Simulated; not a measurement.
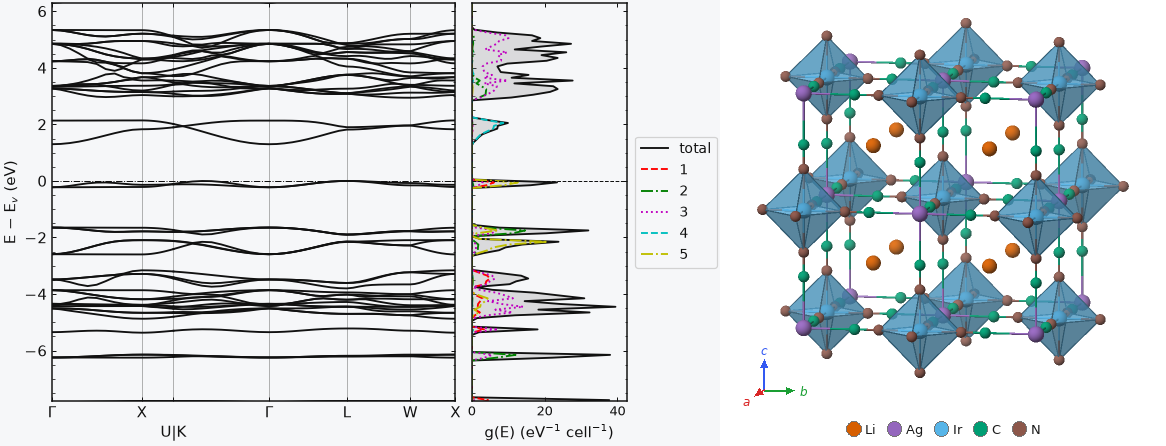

Band structure and density of states, beside the structure. Energies are counted from the top of the valence band. The partial curves are projected on Löwdin-orthogonalised atomic shells; they sum to less than the total at higher energies, where shells without a projector contribute.

System: Li2AgIrC6N6, space group Fm-3m (No. 225), 16 atoms in the cell; a = 7.96 Å, b = 7.96 Å, c = 7.96 Å, α = 60.00°, β = 60.00°, γ = 60.00°.

Method: DFT PBE, scalar-relativistic, plane waves, PAW, no spin polarisation, 4×4×4 k mesh, Gaussian smearing of 0.02 eV.

### The numbered curves are projections. Which is which? The candidates: Ag 4d, C 2p, C 2s, Ir 5d, Li 2s.

1 is C 2s; 2 is Ir 5d; 3 is C 2p; 4 is Li 2s; 5 is Ag 4d.

### What does the band structure say about the gap?

A semiconductor. The gap along this path is 1.30 eV and indirect, from the valence-band top at L to the conduction-band bottom at Γ; the smallest direct gap is 1.51 eV, between Γ and X.

The structure is an invented one, so it need not be a known or stable phase. Spin-orbit coupling is left out, which matters for Ir.

Run time: the PBE single point behind this (16 atoms in its input) took 96 s (wall time) on one thread of AMD EPYC 7R13 (Zen 3), with a peak memory of 1.3 GiB. Command: `dft run input.yaml --threads 1 --pin off --max-ram 2560MiB --backend cpu --events-out ev --progress --plain --runs-dir out`. The host was shared with other jobs. The program was a development build.
